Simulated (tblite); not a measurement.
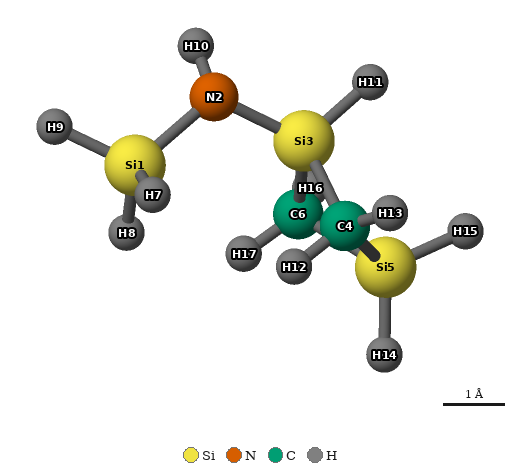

Figure 1. The starting structure (ball-and-stick view, seen at a tilt; atoms are numbered from 1 in the order of the input). Bond lengths as drawn: C–H 1.08 to 1.12 Å, C–Si 1.85 to 1.88 Å, H–N 1.02 Å, H–Si 1.45 to 1.49 Å and N–Si 1.74 to 1.78 Å.

**Run report: C2H11NSi3, geometry relaxation (part 1 of 2)**

System: C2H11NSi3, SMILES [SiH3]N[SiH]1C[SiH2]C1.
Method: GFN2-xTB geometry optimisation, gas phase (tblite 0.8.0).

It belongs to a series of runs on one base structure; here: H on Si replaced by NHSiH3.

Input file
```
{"job": {"kind": "relax", "xc": "GFN2-xTB", "basis": "xTB"}, "charge": 0, "multiplicity": 1}
Si     2.459500    -0.409000     0.672200
N      1.664700     0.678100    -0.494500
Si    -0.075300     0.630600    -0.510000
C     -0.899400    -1.022400    -0.522300
Si    -2.287800    -0.233100     0.476000
C     -0.962800     0.920500     1.122000
H      2.460500    -1.741500     0.070900
H      1.812800    -0.421600     1.993400
H      3.868000    -0.046600     0.938000
H      2.102200     1.594900    -0.599800
H     -0.707900     1.499700    -1.545400
H     -0.352400    -1.710700     0.174400
H     -1.196300    -1.443600    -1.476700
H     -2.884800    -1.112300     1.456800
H     -3.283000     0.440400    -0.403000
H     -1.287300     1.960600     1.310700
H     -0.437700     0.427900     1.976900
```

The first line tells a small driver script what to run in tblite; the rest is the geometry in Å.

Launch command:
```bash
OMP_NUM_THREADS=1 python <driver script> task.json out
```

What the program printed
```
step      E/eV     max force
  0    -489.33379    1.824
  1    -489.47462    0.769
  2    -489.54260    0.630
  3    -489.61473    0.659
  4    -489.66576    0.630
  5    -489.69431    0.400
  6    -489.71433    0.361
  7    -489.73328    0.349
  8    -489.75085    0.373
  9    -489.76614    0.281
 10    -489.77962    0.271
 11    -489.79418    0.358
 12    -489.80994    0.381
 13    -489.82270    0.288
 14    -489.83129    0.236
 15    -489.83752    0.214
 16    -489.84263    0.194
 17    -489.84804    0.230
 18    -489.85356    0.178
 19    -489.85896    0.237
 20    -489.86486    0.236
 21    -489.87180    0.222
 22    -489.87986    0.264
 23    -489.88882    0.215
 24    -489.89737    0.200
 25    -489.90353    0.166
 26    -489.90790    0.133
 27    -489.91176    0.193
 28    -489.91551    0.197
 29    -489.91900    0.198
 30    -489.92158    0.221
 31    -489.92343    0.126
 32    -489.92467    0.117
 33    -489.92557    0.108
 34    -489.92667    0.095
 35    -489.92786    0.101
 36    -489.92885    0.081
 37    -489.92955    0.071
 38    -489.93004    0.063
 39    -489.93046    0.056
 40    -489.93097    0.072
 41    -489.93157    0.074
 42    -489.93215    0.058
 43    -489.93263    0.063
 44    -489.93301    0.048
 45    -489.93332    0.054
 46    -489.93366    0.061
 47    -489.93407    0.061
 48    -489.93463    0.081
 49    -489.93539    0.081
 50    -489.93638    0.091
 51    -489.93744    0.092
 52    -489.93833    0.068
 53    -489.93915    0.090
 54    -489.94035    0.103
 55    -489.94234    0.159
 56    -489.94491    0.188
 57    -489.94714    0.142
 58    -489.94865    0.073
 59    -489.94946    0.090
 60    -489.95044    0.090
 61    -489.95191    0.171
 62    -489.95434    0.200
 63    -489.95859    0.162
 64    -489.96297    0.120
 65    -489.96430    0.118
 66    -489.96598    0.085
 67    -489.96707    0.084
 68    -489.96780    0.059
 69    -489.96856    0.070
 70    -489.96956    0.075
 71    -489.97061    0.072
 72    -489.97163    0.079
 73    -489.97223    0.065
 74    -489.97272    0.047
 75    -489.97298    0.044
 76    -489.97324    0.036
 77    -489.97351    0.040
 78    -489.97385    0.045
 79    -489.97410    0.042
 80    -489.97437    0.039
 81    -489.97461    0.040
 82    -489.97478    0.026
 83    -489.97488    0.018
 84    -489.97494    0.018
 85    -489.97500    0.021
 86    -489.97506    0.019
 87    -489.97513    0.018
 88    -489.97519    0.013
 89    -489.97521    0.008
```

Trajectory as extended XYZ (Å, eV, eV/Å), 13 of the 90 frames kept, from step=0 to step=89
```
17
Properties=species:S:1:pos:R:3:forces:R:3 step=0 energy=-489.33379
Si    2.4595   -0.4090    0.6722    0.1370   0.4240  -0.4540
N     1.6647    0.6781   -0.4945    0.6070  -0.2170   0.8060
Si   -0.0753    0.6306   -0.5100    0.9850   1.3340  -0.7590
C    -0.8994   -1.0224   -0.5223   -0.0810  -1.3150   0.1400
Si   -2.2878   -0.2331    0.4760   -1.1380  -0.2090  -0.0180
C    -0.9628    0.9205    1.1220   -0.0740   0.9100   0.8880
H     2.4605   -1.7415    0.0709   -0.1250   0.0130  -0.0230
H     1.8128   -0.4216    1.9934   -0.0270  -0.0250  -0.0750
H     3.8680   -0.0466    0.9380   -0.2710   0.1870  -0.2320
H     2.1022    1.5949   -0.5998   -0.3210  -0.5760  -0.0090
H    -0.7079    1.4997   -1.5454    0.5000  -0.1170   0.1730
H    -0.3524   -1.7107    0.1744   -0.5100   0.1890  -1.1420
H    -1.1963   -1.4436   -1.4767    0.4110  -0.4820   0.2200
H    -2.8848   -1.1123    1.4568   -0.2920  -0.1590   0.2030
H    -3.2830    0.4404   -0.4030    0.2540  -0.2140   0.3310
H    -1.2873    1.9606    1.3107    0.4230  -0.6670   0.4740
H    -0.4377    0.4279    1.9769   -0.4790   0.9230  -0.5220
17
Properties=species:S:1:pos:R:3:forces:R:3 step=7 energy=-489.73328
Si    2.4939   -0.4246    0.6800    0.0170   0.2230  -0.1910
N     1.6791    0.6622   -0.4151    0.0670  -0.0290   0.1700
Si   -0.0548    0.6569   -0.5100    0.0570   0.2780  -0.1140
C    -0.9237   -1.0282   -0.5483   -0.0510  -0.3170   0.1360
Si   -2.3278   -0.2726    0.5102   -0.1030   0.0280  -0.0720
C    -1.0141    0.9744    1.1088    0.0110   0.0570   0.2590
H     2.4344   -1.7449    0.0605    0.0260  -0.0600   0.0030
H     1.8139   -0.4336    1.9754    0.0240  -0.0790   0.1180
H     3.8737    0.0253    0.8814   -0.0650   0.0540  -0.1150
H     2.1182    1.5498   -0.6116   -0.0330  -0.2170   0.0080
H    -0.5787    1.5317   -1.5716    0.3120   0.0020  -0.0020
H    -0.3779   -1.7586    0.0461    0.0630   0.0260   0.0670
H    -1.1405   -1.5345   -1.4801   -0.1360   0.1840  -0.1680
H    -2.9627   -1.1430    1.5036   -0.0130   0.0490  -0.0440
H    -3.2931    0.4170   -0.3637   -0.0020  -0.1480   0.1620
H    -1.2740    1.9825    1.4184   -0.1910  -0.0090  -0.2010
H    -0.4729    0.5524    1.9553    0.0170  -0.0430  -0.0160
17
Properties=species:S:1:pos:R:3:forces:R:3 step=15 energy=-489.83752
Si    2.5149   -0.4375    0.6923    0.0400   0.0620  -0.0530
N     1.6505    0.6522   -0.3259    0.0990   0.0150  -0.0080
Si   -0.0664    0.6772   -0.4890    0.0770   0.0710  -0.0850
C    -0.9304   -1.0252   -0.5407   -0.0570  -0.0520  -0.0220
Si   -2.3329   -0.3068    0.5401   -0.1290   0.0020  -0.0150
C    -1.0558    0.9855    1.1152   -0.0430   0.0620   0.0630
H     2.4565   -1.7540    0.0726    0.0730  -0.1650  -0.0390
H     1.8767   -0.4960    2.0014    0.0120  -0.0430   0.2090
H     3.8639    0.1058    0.7740    0.1180  -0.0220   0.0260
H     2.1405    1.4668   -0.6464    0.0150   0.0110  -0.0440
H    -0.3221    1.5792   -1.6174   -0.0710  -0.0240   0.0420
H    -0.3618   -1.7840   -0.0034   -0.0130   0.0730  -0.0430
H    -1.1903   -1.4510   -1.5017   -0.0520   0.0130  -0.0870
H    -3.0125   -1.1443    1.5229    0.0550  -0.1000   0.0980
H    -3.3548    0.3422   -0.2882   -0.0130  -0.0220  -0.0220
H    -1.3960    1.9827    1.3649   -0.0580   0.0690  -0.0330
H    -0.4870    0.6192    1.9691   -0.0540   0.0500   0.0120
17
Properties=species:S:1:pos:R:3:forces:R:3 step=22 energy=-489.87986
Si    2.5575   -0.4608    0.7142   -0.0360   0.0990  -0.0930
N     1.6731    0.6455   -0.2827   -0.1750  -0.0110   0.0580
Si   -0.0530    0.6995   -0.4697   -0.0970  -0.1500  -0.1410
C    -0.9763   -0.9924   -0.5657    0.2290   0.1100  -0.0720
Si   -2.3680   -0.3233    0.5608    0.1080   0.0070  -0.0580
C    -1.1070    1.0131    1.0996   -0.0440   0.0210   0.0400
H     2.5352   -1.7890    0.0981    0.0040  -0.0300  -0.0080
H     1.9798   -0.5534    2.0604    0.0100   0.0260  -0.0300
H     3.9046    0.0931    0.7495    0.1340  -0.0020   0.0450
H     2.1692    1.4224   -0.6895    0.0060  -0.1650   0.0930
H    -0.2734    1.5955   -1.6173   -0.0350  -0.0360   0.1230
H    -0.3751   -1.7522   -0.0642   -0.1300  -0.0290  -0.0950
H    -1.2532   -1.3828   -1.5436    0.0440   0.0410   0.1160
H    -2.9630   -1.1999    1.5777    0.0760   0.0470  -0.0450
H    -3.4126    0.2859   -0.2700   -0.0620  -0.0350   0.0630
H    -1.4909    2.0078    1.2967    0.0150   0.0600  -0.0250
H    -0.5537    0.7032    1.9850   -0.0480   0.0480   0.0290
17
Properties=species:S:1:pos:R:3:forces:R:3 step=30 energy=-489.92158
Si    2.6271   -0.4881    0.7325   -0.0500  -0.0280   0.0110
N     1.6534    0.6181   -0.1789   -0.0610  -0.1080   0.0730
Si   -0.0604    0.7177   -0.4449    0.0420  -0.2110   0.0500
C    -0.9931   -0.9543   -0.6038    0.0630   0.0560  -0.0580
Si   -2.3714   -0.3275    0.5583    0.0220  -0.0230   0.0470
C    -1.1698    1.0696    1.0763   -0.0640  -0.0130   0.0120
H     2.6318   -1.8244    0.1188   -0.0110   0.0520  -0.0010
H     2.1099   -0.5939    2.0995   -0.0270   0.0200  -0.0240
H     3.9823    0.0740    0.7291   -0.0580  -0.0090  -0.0140
H     2.1782    1.2872   -0.7065    0.1150   0.1410  -0.1010
H    -0.2413    1.6289   -1.5804   -0.0020   0.0140   0.0270
H    -0.4238   -1.7756   -0.1746   -0.0110  -0.0030  -0.0020
H    -1.3035   -1.2720   -1.5942    0.0250   0.0270  -0.0290
H    -2.8421   -1.2368    1.6042    0.0160  -0.0160   0.0330
H    -3.5206    0.1821   -0.1938   -0.0270   0.0160   0.0040
H    -1.5963    2.0599    1.1837   -0.0070   0.0920  -0.0450
H    -0.6675    0.8473    2.0143    0.0350  -0.0060   0.0160
17
Properties=species:S:1:pos:R:3:forces:R:3 step=37 energy=-489.92955
Si    2.6258   -0.4969    0.7401   -0.0070   0.0000   0.0020
N     1.6626    0.6154   -0.1695    0.0000   0.0050  -0.0190
Si   -0.0495    0.6986   -0.4275   -0.0090  -0.0090   0.0270
C    -0.9923   -0.9559   -0.6129    0.0030   0.0100  -0.0060
Si   -2.3699   -0.3329    0.5611    0.0170   0.0000   0.0350
C    -1.1801    1.0797    1.0719    0.0030  -0.0210   0.0130
H     2.6355   -1.8242    0.1119   -0.0260   0.0030   0.0220
H     2.1032   -0.5886    2.1050   -0.0200  -0.0120  -0.0240
H     3.9746    0.0712    0.7208    0.0220  -0.0050   0.0220
H     2.1862    1.2780   -0.7132    0.0250   0.0200  -0.0030
H    -0.2340    1.6277   -1.5442    0.0000   0.0390  -0.0590
H    -0.4386   -1.7963   -0.1998   -0.0150   0.0010  -0.0120
H    -1.2933   -1.2397   -1.6170   -0.0140   0.0040   0.0140
H    -2.8094   -1.2481    1.6183    0.0270   0.0000   0.0010
H    -3.5419    0.1644   -0.1668    0.0110  -0.0070   0.0060
H    -1.6012    2.0795    1.1414    0.0150  -0.0480  -0.0220
H    -0.6846    0.8801    2.0200   -0.0320   0.0200   0.0020
17
Properties=species:S:1:pos:R:3:forces:R:3 step=44 energy=-489.93301
Si    2.6263   -0.4966    0.7418   -0.0140  -0.0100   0.0070
N     1.6732    0.6175   -0.1767   -0.0040  -0.0010  -0.0050
Si   -0.0417    0.6970   -0.4248    0.0000   0.0150   0.0250
C    -0.9949   -0.9512   -0.6205    0.0090   0.0000  -0.0140
Si   -2.3627   -0.3416    0.5710    0.0280   0.0050   0.0050
C    -1.1807    1.0779    1.0717    0.0340   0.0260  -0.0220
H     2.6226   -1.8272    0.1212   -0.0040   0.0020   0.0020
H     2.0854   -0.5933    2.0991   -0.0070   0.0090  -0.0110
H     3.9810    0.0615    0.7339   -0.0150  -0.0160   0.0200
H     2.2015    1.2808   -0.7163   -0.0180   0.0010   0.0060
H    -0.2291    1.6365   -1.5390    0.0120  -0.0150   0.0030
H    -0.4543   -1.8075   -0.2244    0.0310   0.0110  -0.0140
H    -1.3024   -1.2140   -1.6279   -0.0290  -0.0070  -0.0030
H    -2.7689   -1.2618    1.6351    0.0050  -0.0160   0.0130
H    -3.5462    0.1456   -0.1418   -0.0220  -0.0050   0.0020
H    -1.6065    2.0766    1.0992   -0.0240  -0.0090   0.0190
H    -0.7094    0.9119    2.0380    0.0180   0.0090  -0.0310
```
